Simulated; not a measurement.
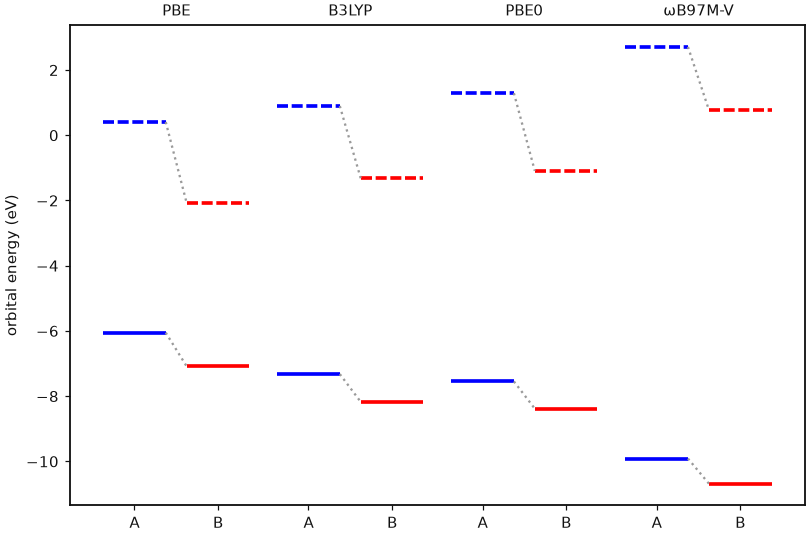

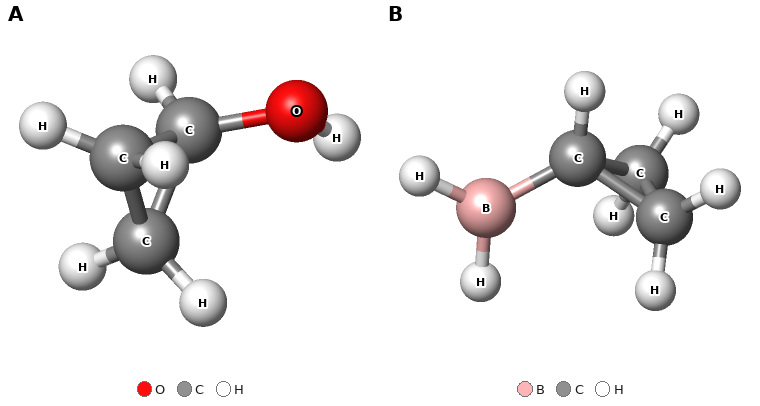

One change: A, C₃H₆O (SMILES OC1CC1), becomes B, C₃H₇B (SMILES BC1CC1). OH on C is replaced by BH₂. HOMO (solid) and LUMO (dashed) computed in def2-TZVPP at PBE0-D4/def2-TZVP geometries, both minima by their frequencies, gas phase. Empty levels above zero depend strongly on the basis.

What does the change do to HOMO and LUMO?

Answer. PBE: the HOMO falls by 1.03 eV, the LUMO falls by 2.48 eV, and the separation goes from 6.46 to 5.01 eV. B3LYP: the HOMO falls by 0.85 eV, the LUMO falls by 2.22 eV, and the separation goes from 8.22 to 6.85 eV. PBE0: the HOMO falls by 0.84 eV, the LUMO falls by 2.38 eV, and the separation goes from 8.84 to 7.29 eV. ωB97M-V: the HOMO falls by 0.77 eV, the LUMO falls by 1.93 eV, and the separation goes from 12.62 to 11.46 eV.

Do the functionals agree on the effect?

Answer. They agree on the direction for both levels; the HOMO shift lies between −1.03 and −0.77 eV and the LUMO shift between −2.48 and −1.93 eV, while the separations themselves differ by up to 6.4 eV between functionals.
